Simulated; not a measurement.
Single-point calculation, with input and output: SiSO

- system: SiSO (slab, 3 atoms in the cell)
- method: DFT PBE+D3(BJ), scalar-relativistic, plane waves, PAW, no spin polarisation

It belongs to a series of runs on one base structure; here: clean surface.

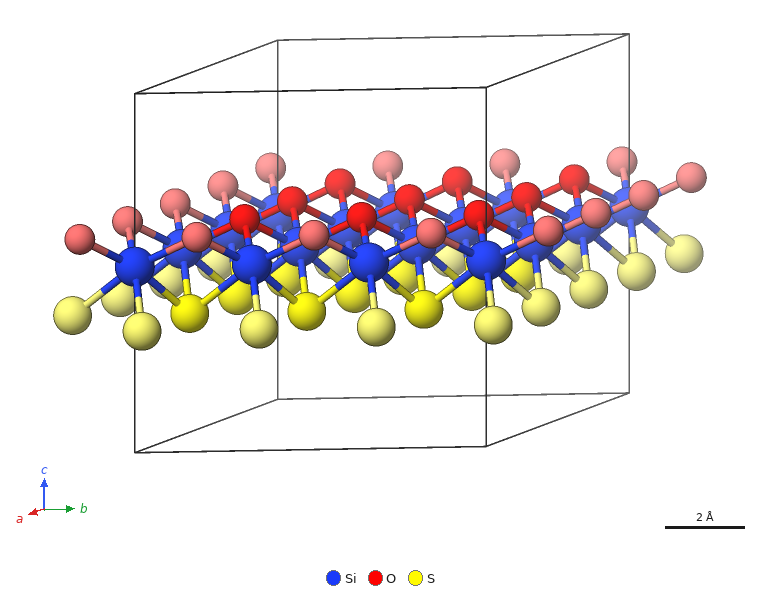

**Figure 1.** The structure (ball-and-stick view of the 3 × 3 repeat of the cell, with the vacuum cut short, seen slightly off an axis; neighbours outside the cell are drawn fainter). An atom can appear more than once, as a periodic image. Near neighbours in the periodic cell (some may lie outside the picture): Si has 3 O at 1.94 Å and 3 S at 2.21 Å; O has 3 Si at 1.94 Å; S has 3 Si at 2.21 Å.

## Results in brief

| quantity | value |
| --- | --- |
| outcome | converged |
| electrons treated | 16 |
| free energy | −2106.7996 eV |
| work function, top face | 5.06 eV |
| work function, bottom face | 4.57 eV |
| Fermi energy | −1.157 eV |
| gap on the k-point mesh | 1.27 eV |
| work function (upper face) | 5.06 eV |
| largest force (length of the vector) | 0.002 eV/Å |
| hardware | 1 thread of Arm Neoverse N1, 98 GiB of memory available, shared host |
| wall time | 76 s |
| peak memory | 0.52 GiB |

## Remarks

Notes on the run: the exchange-correlation potential is rough where the density is thin.

## Input
```yaml
crystal:
  lattice:
    - [2.9920216822, 0.0, 0.0]
    - [-1.4960108411, 2.5911667855, 0.0]
    - [0.0, 0.0, 19.2495904179]
  atoms:
    - { symbol: Si, position: [0.0, 0.0, 0.5129808448] }
    - { symbol: O, position: [0.3333333333, 0.6666666667, 0.5584321632] }
    - { symbol: S, position: [0.6666666667, 0.3333333333, 0.4415678368] }
basis:
  ecutwfc: 420.0
  fft_grid_basis: typed
kpoints:
  mp_grid: { grid: [39, 39, 1] }
hamiltonian:
  xc: pbe
  dispersion: d3bj
  pseudopotentials: { kind: paw }
scf:
  occupations: { method: gaussian, width: 0.05 }
output:
  forces: true
  eigenvalues: true
  band_densities:
    - { e_range: [-2.65, -1.85] }
    - { e_range: [-1.85, -1.25] }
    - { e_range: [-1.25, -0.9] }
    - { e_range: [-0.9, 0.0] }
    - { e_range: [0.0, 0.9] }
    - { e_range: [0.9, 1.25] }
    - { e_range: [1.25, 1.85] }
    - { e_range: [1.85, 2.45] }
  band_residual_tolerance: 1.0e-05
  write_potential: true
  elf: true
  write_density: true
  volumetric_format: npy
efield:
  axis: 3
  dipole_correction: true
  ramp_width: 0.04
checkpoint:
  read: start.run
  write: ck
  compress: false
  write_wavefunctions: false
  write_every: 100000
```

Command:
```bash
dft run input.yaml --threads 1 --pin off --max-ram 2211MiB --backend cpu --events-out ev --progress --plain --runs-dir out
```

## What the program printed
```
Engine: dft, aarch64-unknown-linux-gnu
Pseudopotentials: kind: paw
Pseudopotential: Si, paw, valence charge 4, recommended cutoff 420 eV (normal), Si.paw
Pseudopotential: O, paw, valence charge 6, recommended cutoff 420 eV (normal), O.paw
Pseudopotential: S, paw, valence charge 6, recommended cutoff 420 eV (normal), S.paw
Functional definition: PBE
  parameter kappa = 0.804
  parameter beta = 0.06672455060314922
  exchange = pbe_x(kappa = kappa, mu = beta*pi^2/3)
  correlation = pbe_c(beta = beta)
Crystal: 3 atoms, lattice volume = 149.239 Å³
Basis set: ecut = 420 eV, 2837 PW (Γ), exchange–correlation on 40×40×270 points (8 copies of the dense FFT grid, shifted against one another)
Bands: 12, of which v1, the nominal top of the filled ones, is band 8 counted from 1 (7 counted from 0)
Symmetry: 6 space group operations
Space group: P3m1 (ITA 156), of the structure as read, at distance tolerance 5.3e-5 Å
k-points: 147 of 1521 (time reversal used)
Non-local potential: Si, projectors of the file, l = 0: 2, l = 1: 2, l = 2: 2
Non-local potential: O, projectors of the file, l = 0: 2, l = 1: 2, l = 2: 1
Non-local potential: S, projectors of the file, l = 0: 2, l = 1: 2, l = 2: 2
PAW form: soft (Blöchl's): semilocal exchange-correlation on the pseudo side does not see the compensation charge
PAW one-centre angular grid: Si, 110 points (default); XC on 64 Gauss nodes
PAW one-centre angular grid: O, 110 points (default); XC on 64 Gauss nodes
PAW one-centre angular grid: S, 110 points (default); XC on 64 Gauss nodes
Initial density: read from a saved state, or passed on in memory by an earlier SCF of this step, an earlier step, the calling program or the single point that the run made first
Stability of the state it starts from, as read at its close in the unpolarized treatment: not read negative (Ritz values of 1 − χ₀K, real part plus size of imaginary part, from 0.97 to 4.6, by its mixing steps under the symmetry group of the SCF that read it)
Initial wavefunctions: pseudopotential atomic-orbital guess
Functional: x = pbe(κ = 0.804, μ = 0.2195149727645171), c = pbe(β = 0.06672455060314922)
iter 1 solved again at ethr=3.35e-7 eV; its pass at ethr=3.10e-3 eV (dr2=5.36e-5 eV) is discarded
SCF iter   1: F=—  HF=-2106.799640 eV  |F-HF|=—  |Δ(HF+E_count)|=         —  Δρ=4.43e-6  dr2=2.80e-8  ethr=3.35e-7  p=-0.021 e·Å  D=-2.53e-2 V/Å  ΔV_dip=0.49 eV  dr2_dipole=1.64e-9  V_vac-E_F(+/−)=5.06/4.57 eV  ⟨swp⟩=4.2  Hψ=23552  notcnv=0
efield: sawtooth ramp at fractional position 0.9800 (handed on by an earlier solve), width 0.0400; the density the first Hamiltonian is built on has a dipole p = -0.021 e·Å; the dipole correction subtracts the counter field D = -2.53e-2 V/Å, which shifts the + side's vacuum level by +0.49 eV against the − side's; the planar-averaged density in the ramp window peaks in size at 2.7e-6 e/Å³
eigensolver tolerance schedule: the retry pair's looser diagonalisation over-reported the residual by 1915.62 of it (diagonalisation noise at 0.26 of the residual, at the tolerance the schedule requests for it); recorded, not acted on — ethr = c·dr2/N_el stays at c = 1.0e-1
preconditioner: auto → none  [insulator: Δε(μ)=1.265 eV  Ē_g=13.224 eV  σ=0.050 eV  W_gap=1.00  n_scr=10 (ndim 8)  ℏωp=12.2 eV  f_vac=0.700  D(μ)=0.00/eV (n_scr^D=0)  ε∞_Penn≈1.8]
SCF iter   2: F=-2106.799616 eV  HF=-2106.799616 eV  |F-HF|=7.31e-8  |Δ(HF+E_count)|=   2.37e-5  Δρ=4.18e-6  dr2=6.81e-8  ethr=1.75e-10  p=-0.021 e·Å  D=-2.54e-2 V/Å  ΔV_dip=0.49 eV  dr2_dipole=1.16e-8  V_vac-E_F(+/−)=5.06/4.57 eV  ⟨swp⟩=21.9  Hψ=21307  notcnv=0
SCF 1 converged in 2 iterations: F = -2106.799616 eV  dr2 = 6.81e-8
  greatest PAW one-centre occupation: 0.874 electrons in one spin orbital (limit 2), on the S atom at site 2 (counted from 0), in its partial waves of l = 0
WARN: The output density's exchange-correlation potential varies sharply where the density is thin. Do not read a vacuum level from v_tot or v_xc, or from such a field of the output density. On a cell that repeats whose density bears no net charge and no dipole along the vacuum's axis use v_es (v_loc + v_h of the components); under efield.dipole_correction with no amplitude use v_es + v_field, which holds any external_charges[].barrier, or the levels of the report's work_function block, which leave it out; under a non-zero efield.amplitude the vacuum is tilted and has no level; on a cell that repeats and bears such a dipole with no correction it is tilted too, and efield.dipole_correction with no amplitude gives each side of its ramp a level where efield: is served; in a cell that repeats whose density bears a net charge (total_charge, or a fill off its count) it is curved and has none; of a slab under crystal.periodic whose density bears no net charge use v_es, which has a level on each side, short of where the two are joined; of another it falls or rises all the way out and has none; of a slab beside external_charges read slab_vacuum_level instead, which it has where they leave it neutral. The grid or the basis barely resolves most such structure, and the values can differ between equally converged runs; as a rule a tighter scf.convergence.dr2_threshold does not remove it. Where the density itself ripples (under the LDA too) a higher basis.ecutwfc lessens it. The files hold the spikes' plane waves up to the density's cutoff. Files: v_tot_of_output_density and the like, and their columns of v_z.tsv (output.write_potential); v_xc_of_output_density and the like, and their columns of v_comp_z.tsv (output.write_potential_components). Measured: with its Gaussian average of σ = 0.25 Å subtracted twice, the exchange-correlation potential is over 0.1 eV at 4 of the grid points where the equally averaged density (valence and model cores) is under 1e-3 e/Å³, and 0.118 eV at the most among them, at an averaged density of 7.6e-8 e/Å³. See output.write_potential in the manual, Limitations
SCF converged after 2 iterations
Free energy (F): -2106.799616 eV
Harris-Foulkes:  -2106.799616 eV  (|F-HF|=7.31e-8)
Internal energy: -2106.799616 eV  (E = F + TS)
E sigma→0 (E₀):  -2106.799616 eV
Fermi energy:    -1.157479 eV
Dipole field:    D = -0.025201 V/Å  (p = -0.020784 e·Å, saw-weighted, corrected)
Work function:   Φ+ = 5.0560 eV   Φ− = 4.5709 eV
Levels:          The Fermi level and band energies are counted from a zero that moves with the ramp; work functions are not
--- Per-component energies (eV) ---
  E_band       = -155.745082
  E_kinetic    = 330.673455
  E_local      = -6614.501804  (includes V_loc(G=0)·N_el)
  E_nonlocal   = 98.993611
  E_hartree    = 3151.921988
  E_xc         = -228.625570
  E_vxc        = -231.957969  (∫ρ·V_xc dr)
  E_paw        = -1270.801681  (= ΣΔE_a)
  E_vpaw       = -42.831179  (= ΣTr[D̂ρ^β])
  E_aug_tail   = 0.002420  (compensation charges beyond the density's cutoff)
  E_efield     = 0.000262  (sawtooth field / dipole correction)
  E_vefield    = 0.025712  (∫n·V_field dr)
  E_ewald      = 2426.122278
  E_disp       = -0.584575  (pairwise vdW)
  E_smearing   = -0.000000  (= −TS)
  E_closure    = 0.000000  (closes the sum)
  Σ components = -2106.799616   (vs F -2106.799616, Δ=0.00e0)
--- Forces (eV/Å), atoms counted from 1 ---
  atom   1  Si    -0.00000000     0.00000000     0.00227249
  atom   2  O      0.00000000    -0.00000000    -0.00076622
  atom   3  S      0.00000000     0.00000000    -0.00157260
  max |Σ_I F_I| component: 6.63e-5 eV/Å
--- Band table (eV; the first three rows and the last of 147) ---
  k-point 0: bands = ["-22.8363", "-17.4170", "-8.8262", "-6.3883", "-6.3883", "-4.7433", "-1.7911", "-1.7911", "-0.5253", "3.0118", "3.5702", "4.1499"]
  k-point 1: bands = ["-22.8294", "-17.4074", "-8.8224", "-6.4330", "-6.3972", "-4.7287", "-1.8752", "-1.8063", "-0.4890", "3.0239", "3.5836", "4.1594"]
  k-point 2: bands = ["-22.8088", "-17.3789", "-8.8119", "-6.5587", "-6.4234", "-4.6902", "-2.1127", "-1.8511", "-0.3834", "3.0597", "3.6218", "4.1481"]
  k-point 146: bands = ["-21.4040", "-14.5781", "-11.4958", "-9.0061", "-8.4341", "-7.7791", "-4.7887", "-4.0689", "1.6255", "3.7548", "5.2659", "6.0737"]
--- Band densities, each state counted as filled ---
  window                                       electrons  max residual (eV)  cut levels
  e_range: [-2.65, -1.85]                       0.844181             3.5e-9           0
  e_range: [-1.85, -1.25]                       0.323471             3.5e-9           0
  e_range: [-1.25, -0.9]                        0.149901             2.4e-9           0
  e_range: [-0.9, 0]                            0.097304             3.5e-9           0
  e_range: [0, 0.9]                             0.080210             2.4e-6           0
  e_range: [0.9, 1.25]                          0.189349             3.5e-6           0
  e_range: [1.25, 1.85]                         0.433925             3.5e-6           0
  e_range: [1.85, 2.45]                         0.717949             3.5e-6           0
```

## File band_densities.tsv
```
# window	n_electrons	max_residual_ev	n_cut_levels
# fermi_ev = -1.157479
# range_zeros_ev = -1.157479
# range_zeros_ev: from where a range's energies are measured, in spin up and in spin down where the run solves two channels
e_range_-2.65_-1.85	0.844181	3.499e-9	0
e_range_-1.85_-1.25	0.323471	3.534e-9	0
e_range_-1.25_-0.9	0.149901	2.387e-9	0
e_range_-0.9_0	0.097304	3.505e-9	0
e_range_0_0.9	0.080210	2.415e-6	0
e_range_0.9_1.25	0.189349	3.506e-6	0
e_range_1.25_1.85	0.433925	3.474e-6	0
e_range_1.85_2.45	0.717949	3.521e-6	0
```

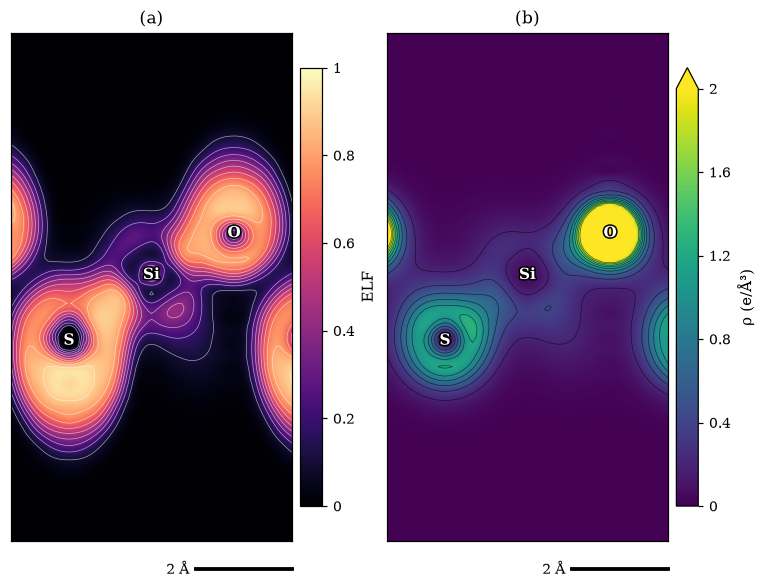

**Figure 2.** (a) electron localisation function; (b) valence pseudo-density on the (110) plane of the calculation cell, a cut from vacuum to vacuum. Atoms in the plane: Si, O and S. The density dies away to nearly zero in the vacuum. Core electrons are frozen (PAW), so the fields are smoothed inside the atomic spheres.

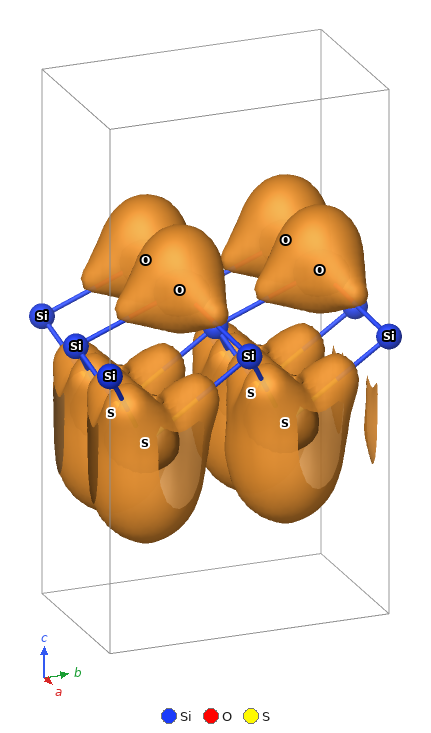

**Figure 3.** Isosurface of the ELF at 0.75 (orange), seen slightly off an axis. Only the valence region is drawn (cores and ρ < 0.01 e/Å³ removed). Sticks mark near contacts. Profiles from the grid: Si–O (1.94 Å): the ELF peaks at about 0.85 between the atoms (a polar covalent bond).

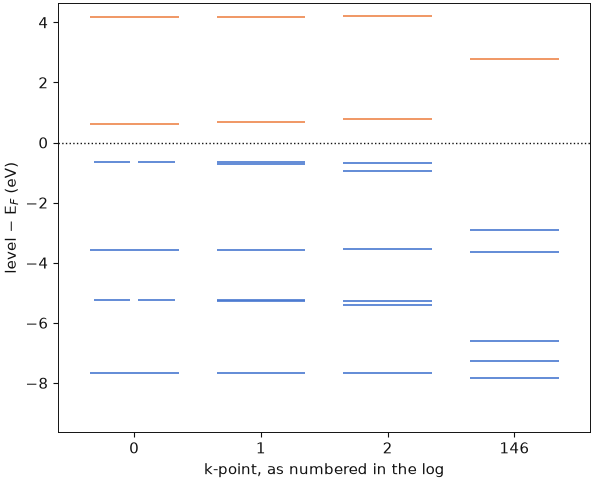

**Figure 4.** Kohn–Sham levels near the Fermi level (dotted) at the few k-points that the log prints; levels within 0.02 eV of each other stand side by side. Among these points the highest filled and lowest empty levels are 1.27 eV apart, which is the gap on the mesh.
